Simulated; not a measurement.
# Ti2COF MXene monolayer in a perpendicular field

What dipole does a perpendicular field induce in the Ti2COF MXene monolayer? A positive field points along +c.

Method: plane-wave DFT, PBE-D3(BJ), built-in PAW (set soft_1); PAW set soft_1.

### Step 1. Set-up

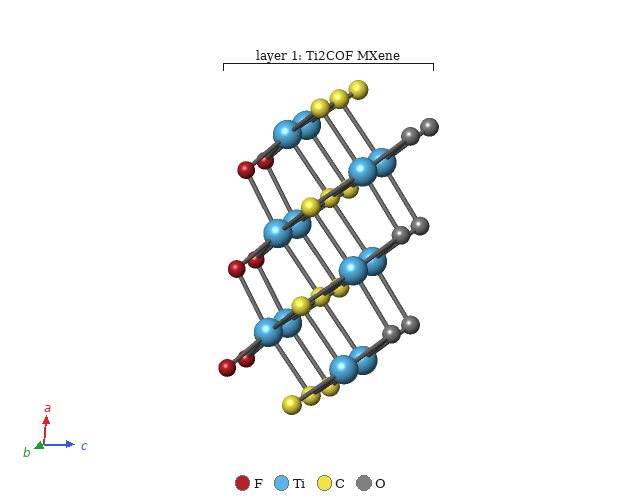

The cell as given, from the side, with the c axis across the page (fluorine red, titanium blue, carbon yellow, oxygen grey). 3×2×1 cells are drawn. Some periodic images of atoms are drawn too.

The cell holds 5 atoms: 1 F, 2 Ti, 1 C and 1 O. Its edges and angles: a = 3.100 Å, b = 3.100 Å, c = 39.959 Å, α = 90.0°, β = 90.0°, γ = 120.0°. Vacuum lies along c.

### Step 2. Relaxing the slab

The starting cell is a guess, so the in-plane lattice and the atoms are relaxed first, with the slab cut off from its images along the normal.

input.yaml

```yaml
crystal:
  lattice:
    - [3.10024, 0.0, 0.0]
    - [-1.55012, 2.6848865978, 0.0]
    - [0.0, 0.0, 39.9592805664]
  atoms:
    - { symbol: F, position: [0.3333333333, 0.6666666667, 0.4442021915] }
    - { symbol: Ti, position: [0.6666666667, 0.3333333333, 0.4670874471], spin: 1.0 }
    - { symbol: C, position: [0.0, 0.0, 0.4977004133] }
    - { symbol: Ti, position: [0.3333333333, 0.6666666667, 0.5283133795], spin: 1.0 }
    - { symbol: O, position: [0.6666666667, 0.3333333333, 0.5557978085] }
  periodic: [true, true, false]
magnetization:
  spin_polarized: true
kpoints:
  mp_grid: { grid: [12, 12, 1] }
hamiltonian:
  xc: pbe
  dispersion: d3bj
  pseudopotentials: { kind: paw, paw: { folder: soft_1 } }
scf:
  occupations: { method: fermi_dirac, width: 0.05 }
  convergence: { dr2_threshold: 1.0e-09 }
relax:
  f_tol: 0.004
  max_steps: 90
  cell: {}
output:
  write_potential: true
  write_density: true
  volumetric_format: npy
```

Started as:

```sh
$ dft run input.yaml --threads 2 --pin off --max-ram 3072MiB --backend cpu --events-out ev --progress --plain --runs-dir out
```

Numbers of over 12 decimals in the logs are rounded to 6 here.

Log:

```text
Warning: relax.cell: scf.convergence.dr2_threshold = 1e-9 eV is looser than the 2.39153441289e-10 eV advised for a relaxation that steers and ends on the stress (1e-10 eV for each atom of the cell: 5, times the square of relax.cell.stress_2d_tol = 0.05 N/m over 14.5 Å (the atoms' height at the walk's start and 5 Å past either face), 3.458e-2 GPa, over a crystal's default 0.05). What an SCF threshold leaves in a stress goes as its square root, and in the free energy as the threshold itself, and one threshold admits the most on a small cell: [figures from the program's tests cut] Set scf.convergence.dr2_threshold to 2.39153441289e-10 eV or tighter. [rest of the remark cut]
Engine: dft, aarch64-unknown-linux-gnu
Pseudopotentials: kind: paw
Pseudopotential: F, paw, valence charge 7, recommended cutoff 420 eV (normal), soft_1/F.paw
Pseudopotential: Ti, paw, valence charge 12, recommended cutoff 420 eV (normal), soft_1/Ti.paw
Pseudopotential: C, paw, valence charge 4, recommended cutoff 420 eV (normal), soft_1/C.paw
Pseudopotential: O, paw, valence charge 6, recommended cutoff 420 eV (normal), soft_1/O.paw
Functional definition: PBE
  parameter kappa = 0.804
  parameter beta = 0.066725
  exchange = pbe_x(kappa = kappa, mu = beta*pi^2/3)
  correlation = pbe_c(beta = beta)
Crystal: 5 atoms, lattice volume = 332.613 Å³
Basis set: ecut = 420 eV, 6445 PW (Γ), exchange–correlation on 48×48×540 points (8 copies of the dense FFT grid, shifted against one another)
Bands: 27, of which v1, the nominal top of the filled ones, is band 21 counted from 1 (20 counted from 0)
Symmetry: 6 space group operations
Space group: P3m1 (ITA 156), of the structure as read, at distance tolerance 6.9e-5 Å
Magnetic group: BNS 156.49 (UNI 1279), of the structure as read, at distance tolerance 6.9e-5 Å
k-points: 19 of 144 (time reversal used)
Non-local potential: F, projectors of the file, l = 0: 2, l = 1: 2, l = 2: 1
Non-local potential: Ti, projectors of the file, l = 0: 3, l = 1: 2, l = 2: 3, l = 3: 1
Non-local potential: C, projectors of the file, l = 0: 2, l = 1: 2, l = 2: 1
Non-local potential: O, projectors of the file, l = 0: 2, l = 1: 2, l = 2: 1
PAW form: soft (Blöchl's): semilocal exchange-correlation on the pseudo side does not see the compensation charge
PAW one-centre angular grid: F, 110 points (default); XC on 64 Gauss nodes
PAW one-centre angular grid: Ti, 590 points (default); XC on 64 Gauss nodes
PAW one-centre angular grid: C, 110 points (default); XC on 64 Gauss nodes
PAW one-centre angular grid: O, 110 points (default); XC on 64 Gauss nodes
Initial density: superposition of atomic densities (neutral atoms: chi_scale 0, normalization atom)
Starting moments: Σ|m| = 2 μB on 2 of 5 sites
Initial wavefunctions: pseudopotential atomic-orbital guess
Functional: x = pbe(κ = 0.804, μ = 0.219515), c = pbe(β = 0.066725)
SCF iter   1: F=—  HF=-6638.661709 eV  |F-HF|=—  |Δ(HF+E_count)|=         —  Δρ=4.44e-2 (↑4.44e-2 ↓3.41e-2)  dr2=3.42e1  dr2_m=4.44e-1  M=0.717 μB ∫|m|=0.859 μB  β_m=0.30  ethr=3.10e-3  ⟨swp⟩=14.6  Hψ=7441  notcnv=0
Mixer restart at iter 1: flushing history
preconditioner: auto → LDOS  [metal: Δε(μ)=0.027 eV  Ē_g=10.061 eV  σ=0.050 eV  W_gap=0.13  n_scr=24 (ndim 8)  ℏωp=9.8 eV  f_vac=0.801  D(μ)=1.58/eV (n_scr^D=10)]
spin=Collinear: LDOS preconditioning applied to the charge; magnetization (m = ρ↑ − ρ↓) channel mixes plain (no charge-response kernel on spin).
SCF iter   2: F=—  HF=-6632.544671 eV  |F-HF|=—  |Δ(HF+E_count)|=    6.12e0  Δρ=2.05e-2 (↑2.05e-2 ↓1.42e-2)  dr2=8.04e0  dr2_m=1.95e-1  M=0.695 μB ∫|m|=0.863 μB  β_m=0.39  ethr=3.10e-3  ⟨swp⟩=4.8  Hψ=3114  notcnv=0  defer=38
SCF iter   3: F=—  HF=-6631.217394 eV  |F-HF|=—  |Δ(HF+E_count)|=    1.33e0  Δρ=6.69e-3 (↑6.69e-3 ↓6.69e-3)  dr2=3.19e-1  dr2_m=5.65e-2  M=0.617 μB ∫|m|=0.760 μB  β_m=0.51  ethr=3.10e-3  ⟨swp⟩=4.5  Hψ=2739  notcnv=0  defer=33
SCF iter   4: F=—  HF=-6631.374937 eV  |F-HF|=—  |Δ(HF+E_count)|=   1.58e-1  Δρ=3.63e-3 (↑3.63e-3 ↓2.23e-3)  dr2=5.17e-2  dr2_m=1.73e-2  M=0.515 μB ∫|m|=0.616 μB  β_m=0.66  ethr=7.78e-4  ⟨swp⟩=5.1  Hψ=2222  notcnv=0  defer=32
SCF iter   5: F=—  HF=-6631.421748 eV  |F-HF|=—  |Δ(HF+E_count)|=         —  Δρ=2.89e-3 (↑1.49e-3 ↓2.89e-3)  dr2=4.23e-2  dr2_m=1.25e-2  M=0.289 μB ∫|m|=0.352 μB  β_m=0.66  ethr=1.26e-4  ⟨swp⟩=4.4  Hψ=2500  notcnv=0  defer=27
SCF iter   6: F=—  HF=-6631.418516 eV  |F-HF|=—  |Δ(HF+E_count)|=   3.23e-3  Δρ=1.47e-3 (↑1.05e-3 ↓1.47e-3)  dr2=4.29e-3  dr2_m=4.55e-3  M=0.227 μB ∫|m|=0.269 μB  β_m=0.83  ethr=1.03e-4  ⟨swp⟩=3.6  Hψ=1611  notcnv=0  defer=24
SCF iter   7: F=—  HF=-6631.419275 eV  |F-HF|=—  |Δ(HF+E_count)|=   7.59e-4  Δρ=5.09e-4 (↑5.09e-4 ↓4.90e-4)  dr2=9.57e-4  dr2_m=6.05e-4  M=0.138 μB ∫|m|=0.156 μB  β_m=0.92  ethr=1.05e-5  ⟨swp⟩=4.2  Hψ=2666  notcnv=0  defer=23
SCF iter   8: F=—  HF=-6631.419619 eV  |F-HF|=—  |Δ(HF+E_count)|=   3.44e-4  Δρ=2.95e-4 (↑2.95e-4 ↓2.81e-4)  dr2=1.65e-4  dr2_m=2.11e-4  M=0.089 μB ∫|m|=0.098 μB  β_m=0.96  ethr=2.33e-6  ⟨swp⟩=3.3  Hψ=2508  notcnv=0  defer=22
SCF iter   9: F=—  HF=-6631.419713 eV  |F-HF|=—  |Δ(HF+E_count)|=   9.40e-5  Δρ=2.03e-4 (↑1.55e-4 ↓2.03e-4)  dr2=1.63e-4  dr2_m=6.40e-5  M=0.048 μB ∫|m|=0.052 μB  β_m=0.93  ethr=4.02e-7  ⟨swp⟩=3.2  Hψ=2281  notcnv=0  defer=20
SCF iter  10: F=—  HF=-6631.419731 eV  |F-HF|=—  |Δ(HF+E_count)|=   1.85e-5  Δρ=7.04e-5 (↑7.04e-5 ↓6.09e-5)  dr2=1.03e-5  dr2_m=1.05e-5  M=0.014 μB ∫|m|=0.015 μB  β_m=0.96  ethr=3.97e-7  ⟨swp⟩=3.2  Hψ=2177  notcnv=0  defer=20
SCF iter  11: F=—  HF=-6631.419734 eV  |F-HF|=—  |Δ(HF+E_count)|=   2.16e-6  Δρ=2.56e-5 (↑1.92e-5 ↓2.56e-5)  dr2=2.46e-6  dr2_m=8.51e-7  M=-0.003 μB ∫|m|=0.004 μB  β_m=0.98  ethr=2.51e-8  ⟨swp⟩=3.8  Hψ=2536  notcnv=0  defer=16
SCF iter  12: F=—  HF=-6631.419734 eV  |F-HF|=—  |Δ(HF+E_count)|=   6.76e-7  Δρ=1.40e-5 (↑1.40e-5 ↓9.42e-6)  dr2=3.74e-7  dr2_m=3.45e-7  M=-0.004 μB ∫|m|=0.004 μB  β_m=0.92  ethr=6.00e-9  ⟨swp⟩=3.0  Hψ=2130  notcnv=0  defer=15
SCF iter  13: F=—  HF=-6631.419735 eV  |F-HF|=—  |Δ(HF+E_count)|=   4.12e-7  Δρ=6.45e-6 (↑5.18e-6 ↓6.45e-6)  dr2=2.30e-8  dr2_m=9.55e-8  M=-0.002 μB ∫|m|=0.002 μB  β_m=0.89  ethr=9.12e-10  ⟨swp⟩=3.2  Hψ=2250  notcnv=0  defer=13
SCF iter  14: F=—  HF=-6631.419735 eV  |F-HF|=—  |Δ(HF+E_count)|=   1.07e-7  Δρ=1.97e-6 (↑1.87e-6 ↓1.97e-6)  dr2=9.09e-9  dr2_m=9.93e-9  M=-0.000 μB ∫|m|=0.001 μB  β_m=0.93  ethr=5.61e-11  ⟨swp⟩=4.0  Hψ=2547  notcnv=0  defer=13
[...]
relax step   6: F+E_penalty+E_count = -6632.44189157 eV  Δ(F+E_penalty+E_count) = +4.223e-5 eV  max|allowed force component| = 7.250e-3 eV/Å  Δτ_max = 0.0006 Å  P = +0.035 N/m  Ω = 313.021 Å³  energy of the carried Pulay correction = +7.402e-3 eV  fix = [c, alpha, beta]  reactions: c +0.000 N/m  (7 SCF iters, accepted)
relax step   7: F+E_penalty+E_count = -6632.44185713 eV  Δ(F+E_penalty+E_count) = +3.444e-5 eV  max|allowed force component| = 1.269e-2 eV/Å  Δτ_max = 0.0007 Å  P = +0.005 N/m  Ω = 313.105 Å³  energy of the carried Pulay correction = +7.369e-3 eV  fix = [c, alpha, beta]  (6 SCF iters, rejected (line search))
relax step   8: F+E_penalty+E_count = -6632.44187383 eV  Δ(F+E_penalty+E_count) = +1.774e-5 eV  max|allowed force component| = 2.784e-4 eV/Å  Δτ_max = 0.0003 Å  P = +0.008 N/m  Ω = 313.076 Å³  energy of the carried Pulay correction = +7.381e-3 eV  fix = [c, alpha, beta]  reactions: c +0.000 N/m  (6 SCF iters, accepted)
relax step   9: F+E_penalty+E_count = -6632.43671960 eV  Δ(F+E_penalty+E_count) = +5.154e-3 eV  max|allowed force component| = 1.787e-3 eV/Å  Δτ_max = 0.0000 Å  P = -0.127 N/m  Ω = 313.076 Å³  fix = [c, alpha, beta]  reactions: c -0.000 N/m  stress off target by 1.27e-1 N/m on what of the cell is left free  SCF on the basis re-selected at this cell (its energy is not comparable with the rows above)  (7 SCF iters)
relax step  10: F+E_penalty+E_count = -6632.43683955 eV  Δ(F+E_penalty+E_count) = -1.199e-4 eV  max|allowed force component| = 5.451e-4 eV/Å  Δτ_max = 0.0006 Å  P = -0.003 N/m  Ω = 312.827 Å³  energy of the carried Pulay correction = +9.490e-5 eV  fix = [c, alpha, beta]  reactions: c -0.000 N/m  (7 SCF iters, accepted)
iter 1 solved again at ethr=5.72e-8 eV; its pass at ethr=3.10e-3 eV (dr2=2.35e-5 eV) is discarded
SCF iter   1: F=—  HF=-6632.436710 eV  |F-HF|=—  |Δ(HF+E_count)|=         —  Δρ=1.27e-6 (↑1.27e-6 ↓1.24e-6)  dr2=5.64e-9  dr2_m=1.55e-11  M=0.000 μB ∫|m|=0.000 μB  β_m=0.65  ethr=5.72e-8  ⟨swp⟩=6.9  Hψ=12418  notcnv=0
spin=Collinear: LDOS preconditioning applied to the charge; magnetization (m = ρ↑ − ρ↓) channel mixes plain (no charge-response kernel on spin).
SCF iter   2: F=—  HF=-6632.436739 eV  |F-HF|=—  |Δ(HF+E_count)|=   2.87e-5  Δρ=5.75e-7 (↑5.75e-7 ↓5.38e-7)  dr2=2.40e-9  dr2_m=1.14e-11  M=0.000 μB ∫|m|=0.000 μB  β_m=0.46  ethr=1.38e-11  ⟨swp⟩=5.0  Hψ=3556  notcnv=0
SCF iter   3: F=—  HF=-6632.436739 eV  |F-HF|=—  |Δ(HF+E_count)|=   1.96e-9  Δρ=3.15e-7 (↑3.15e-7 ↓2.87e-7)  dr2=5.74e-10  dr2_m=7.79e-12  M=0.000 μB ∫|m|=0.000 μB  β_m=0.66  ethr=5.86e-12  ⟨swp⟩=2.3  Hψ=1536  notcnv=0
SCF iter   4: F=-6632.436739 eV  HF=-6632.436739 eV  |F-HF|=9.32e-10  |Δ(HF+E_count)|=   5.91e-9  Δρ=5.96e-8 (↑5.96e-8 ↓5.14e-8)  dr2=3.01e-11  dr2_m=8.14e-13  M=0.000 μB ∫|m|=0.000 μB  ethr=1.40e-12  ⟨swp⟩=11.4  Hψ=7969  notcnv=0
the starting moments were not kept: the SCF closed with an absolute magnetisation of 4.3e-6 μB, where they sum to 2 μB in size (2 sites). That is at most 0.1 of that sum. Measured as dr2_m measures the in/out step, that magnetisation stands 4.6e-12 eV from none, at or under the dr2_threshold of 1.0e-9 eV: it is no larger than a step whose dr2_m would equal this threshold.
SCF 11 converged in 4 iterations: F = -6632.436739 eV  dr2 = 3.01e-11
relax step  11: F+E_penalty+E_count = -6632.43673854 eV  Δ(F+E_penalty+E_count) = +1.010e-4 eV  max|allowed force component| = 5.955e-4 eV/Å  Δτ_max = 0.0000 Å  P = -0.004 N/m  Ω = 312.827 Å³  fix = [c, alpha, beta]  reactions: c -0.000 N/m  stress off target by 4.34e-3 N/m on what of the cell is left free  SCF on the basis re-selected at this cell (its energy is not comparable with the rows above)  (4 SCF iters)
basis re-selected at this cell: Δ(F+E_penalty+E_count) = +1.010e-4 eV, ΔP = -0.002 N/m vs the last step (what re-selecting the basis moved, of the pressure what is left beyond the Pulay correction that the steps carried, after the strain that the cell walked since its last selection, with what the two solves' SCF thresholds leave and, on support functions, any second-order correction that the steps lacked; it is no m [...]
WARN: The output density's exchange-correlation potential varies sharply where the density is thin. Do not read a vacuum level from v_tot or v_xc, or from such a field of the output density. On a cell that repeats whose density bears no net charge and no dipole along the vacuum's axis use v_es (v_loc + v_h of the components); under efield.dipole_correction with no amplitude use v_es + v_field, which holds any externa [...]
SCF converged after 4 iterations
Magnetization: 0.0000 μB (20.5000 up, 20.5000 down)
Absolute magnetization: 0.0000 μB (∫|ρ↑−ρ↓|, with the PAW one-centre terms)
Spin contamination: 0.0000 ħ² per cell (⟨S²⟩ above its minimum at these occupations)
Per-site moments (μB) at R_I (Å): [(9.363831243160761e-8, 0.884499), (1.924280020352168e-6, 0.856551), (-2.955374638059153e-7, 0.856551), (4.6145842391333403e-7, 0.813905), (2.097521768872391e-7, 0.813905)]
Free energy (F): -6632.436739 eV
Harris-Foulkes:  -6632.436739 eV  (|F-HF|=9.32e-10)
Internal energy: -6632.414447 eV  (E = F + TS)
E sigma→0 (E₀):  -6632.425593 eV
Entropy (-TS):   -0.022292 eV (-4.458 meV/atom)
Fermi energy:    -5.322199 eV
--- Per-component energies (eV) ---
  E_band       = -1056.665146
  E_kinetic    = 1014.270084
  E_local      = -159109.230872  (includes V_loc(G=0)·N_el)
  E_nonlocal   = 281.563977
  E_hartree    = 78883.002075
  E_xc         = -430.368533
  E_vxc        = -542.326456  (∫ρ·V_xc dr)
  E_paw        = -2549.215276  (= ΣΔE_a)
  E_vpaw       = -466.947883  (= ΣTr[D̂ρ^β])
  E_aug_tail   = 0.001339  (compensation charges beyond the density's cutoff)
  E_ewald      = 75278.705226
  E_disp       = -1.142466  (pairwise vdW)
  E_smearing   = -0.022292  (= −TS)
  E_closure    = -0.000000  (closes the sum)
  Σ components = -6632.436739   (vs F -6632.436739, Δ=0.00e0)
--- Forces (eV/Å), atoms counted from 1 ---
  atom   1  F     -0.00000000    -0.00000000    -0.00013124
  atom   2  Ti     0.00000000     0.00000000    -0.00032084
  atom   3  C     -0.00000000    -0.00000000     0.00015290
  atom   4  Ti     0.00000000     0.00000000     0.00059590
  atom   5  O      0.00000000     0.00000000    -0.00029480
  max |Σ_I F_I| component: 1.91e-6 eV/Å
--- 2D stress c σ (N/m, compression-positive) ---
       -0.004344       0.000000      -0.000000
        0.000000      -0.004344      -0.000000
       -0.000000      -0.000000      -0.000000
  P = ½ c Tr σ = -0.0043 N/m
--- Band table (eV; the first three rows and the last of 38) ---
  k-point 0 ↑: bands = [... 17 lower, -8.0806, -7.0829, -7.0829, -4.9738, -4.9738, -4.3592, -3.8825, -3.8825, ... 2 higher]
  k-point 1 ↑: bands = [... 17 lower, -8.0675, -7.3099, -7.1848, -5.0683, -4.8905, -4.3703, -3.8691, -3.8203, ... 2 higher]
  k-point 2 ↑: bands = [... 17 lower, -8.3544, -7.6339, -7.4060, -5.2895, -4.6566, -4.4008, -3.7836, -3.6751, ... 2 higher]
  k-point 18 ↓: bands = [... 17 lower, -9.0643, -8.8596, -8.3681, -4.6641, -4.1009, -3.9446, -3.5889, -3.1749, ... 2 higher]
  the weakly bound empty levels are not read free of the cell's end (no_gap_told)
--- Relaxed structure (9 steps of the walk, 8 accepted, 2 SCFs on fresh bases) ---
  F+E_penalty+E_count = -6632.43673854 eV   max|allowed force component| = 5.955e-4 eV/Å   (the final SCF, on the basis selected at the relaxed cell)
  cell:  # Å, volume = 312.8266 Å³
    - [3.006614, 0.0, 0]
    - [-1.503307, 2.603804, 0]
    - [0, 0, 39.9592805664]
  atoms:
    - { symbol: F, position: [0.333333, 0.666667, 0.438273] }
    - { symbol: Ti, position: [0.666667, 0.333333, 0.469775] }
    - { symbol: C, position: [5.647972271069958e-19, 0, 0.498292] }
    - { symbol: Ti, position: [0.333333, 0.666667, 0.531643] }
    - { symbol: O, position: [0.666667, 0.333333, 0.555118] }
```

The job ended after 4.3 min (2 threads of Arm Neoverse V1, shared host; peak memory 0.71 GiB).

Relaxation path:

```
step  energy less that of the first step (eV)  largest force component (eV/Å)  volume (Å³)
   1                                   0.0000                          4.3386       332.61
   2                                  -0.9451                          1.6150       316.83
   3                                  -0.9998                          0.7658       311.41
   4                                  -1.0205                          0.1581       311.70
   5                                  -1.0222                          0.0224       312.80
   6                                  -1.0222                          0.0073       313.02
   7                                  -1.0221                          0.0127       313.10
   8                                  -1.0221                          0.0003       313.08
  9*                                  -1.0170                          0.0018       313.08
  10                                  -1.0171                          0.0005       312.83
 11*                                  -1.0170                          0.0006       312.83
```

Relaxation steps marked * repeat the geometry before them on a plane-wave basis chosen anew for their cell, so energy and pressure can jump there. Relaxation step 7 was tried and not accepted.

The run keeps the 6 symmetry operations that it works with, so distortions that break them were not tested.

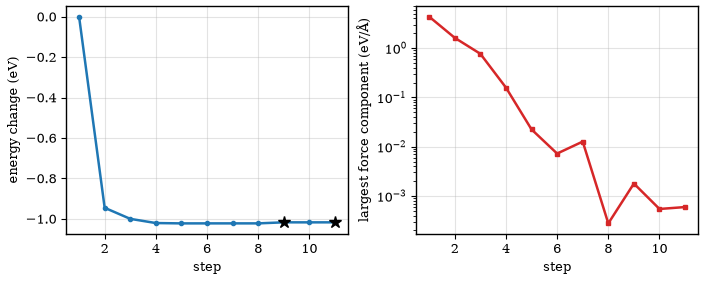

Energy and largest force along the relaxation. Stars mark steps on a basis chosen anew.

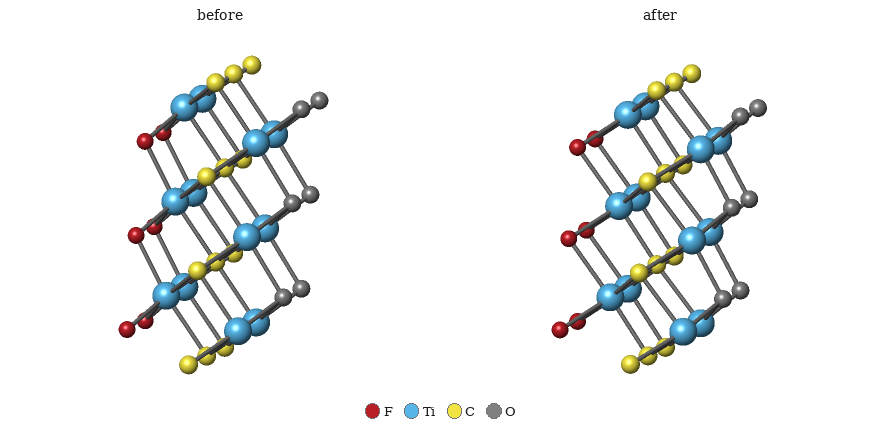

The structure before and after the relaxation, drawn at the same scale.

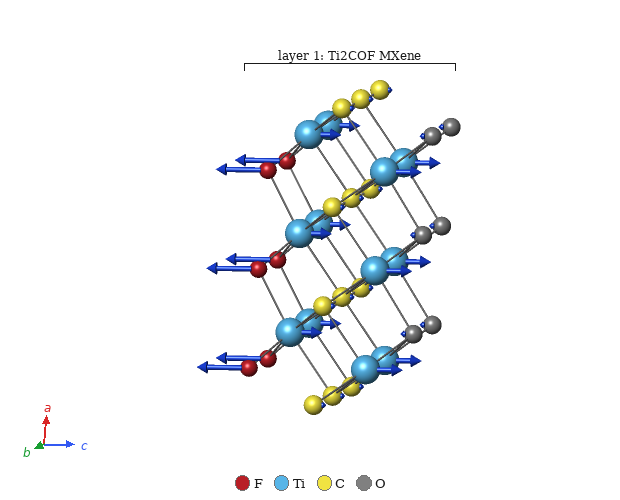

Displacements in the relaxation, exaggerated, measured against the changing cell; the longest in the cell stands for 0.24 Å. 3×2×1 cells are drawn. Some periodic images of atoms are drawn too.

```
cell as run  before  after  change
      a (Å)   3.100  3.007  -3.0 %
      b (Å)   3.100  3.007  -3.0 %
```

The atoms that moved most (Å, along periodic axes as changes of fractional coordinates times the final cell, across vacuum about the mean position):

```
atom     dx     dy      dz  length
  F1  0.000  0.000  -0.237   0.237
 Ti4  0.000  0.000   0.133   0.133
 Ti2  0.000  0.000   0.107   0.107
  O5  0.000  0.000  -0.027   0.027
  C3  0.000  0.000   0.024   0.024
```

Final coordinates:

```cif
data_structure
_symmetry_space_group_name_H-M 'P 1'
_symmetry_Int_Tables_number 1
_cell_length_a 3.0066
_cell_length_b 3.0066
_cell_length_c 39.9593
_cell_angle_alpha 90.000
_cell_angle_beta 90.000
_cell_angle_gamma 120.000
_cell_volume 312.83
loop_
_atom_site_label
_atom_site_type_symbol
_atom_site_fract_x
_atom_site_fract_y
_atom_site_fract_z
_atom_site_occupancy
F1 F 0.33333 0.66667 0.43827 1
Ti2 Ti 0.66667 0.33333 0.46977 1
C3 C 0.00000 0.00000 0.49829 1
Ti4 Ti 0.33333 0.66667 0.53164 1
O5 O 0.66667 0.33333 0.55512 1
```

Numbers from this step:

* energy at zero smearing: -6632.4256 eV

The lattice constant a goes from 3.100 to 3.007 Å.

(Part 1 of 2 ends here.)

[Logs are printed without paths, hosts, clocks, repeated set-up lines and the standing remarks that a program may print on its own settings, such as how far it seeks lower states.]

[Hosts, paths, dates, database ids (printed as entryN), source tags and the programs' standing remarks are cut or masked in the printed files.]

[Maps of the electrostatic potential energy from the program leave out the sawtooth potential of an applied field or a dipole correction, so their vacuum need not be flat; planar profiles and work functions include it.]
